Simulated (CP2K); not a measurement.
# Reading g(r): amorphous Al₂O₃

Amorphous Al₂O₃ at 3.04 g/cm³. 75 atoms were held at 4000 K as a melt, then quenched to 300 K at 800 K/ps, with the pair potential of Pedone and co-workers (2006). After that cell and atoms were relaxed with PBE in CP2K. g(r) compares the number of pairs at each distance with that of a uniform spread of atoms, here smoothed by 0.05 Å.

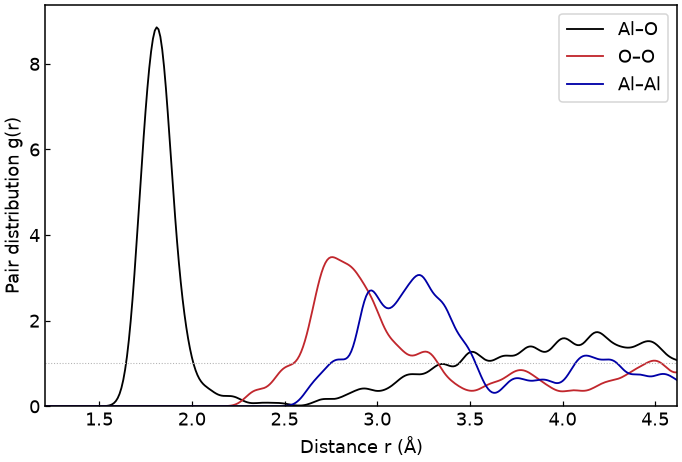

## Questions

1. Which pair of atoms stands closest, and where is its first peak?
2. How many O neighbours has an Al atom, and does the number depend on a cutoff?

## Answers

1. Al–O, at 1.81 Å.
2. The Al–O bonds average 1.85 Å, with a spread of 0.12 Å. Any cutoff between 2.48 and 2.68 Å counts the same neighbours: 4.50 for each Al atom on average.

Unless a measurement is named, the values are calculated.

Cost of the run (CP2K, relaxation, PBE, Al2O3, 75 atoms, k-mesh 1×1×1, basis DZVP-MOLOPT-SR-GTH): 19 min of wall time on 4 MPI ranks of Arm Neoverse V2, shared host.
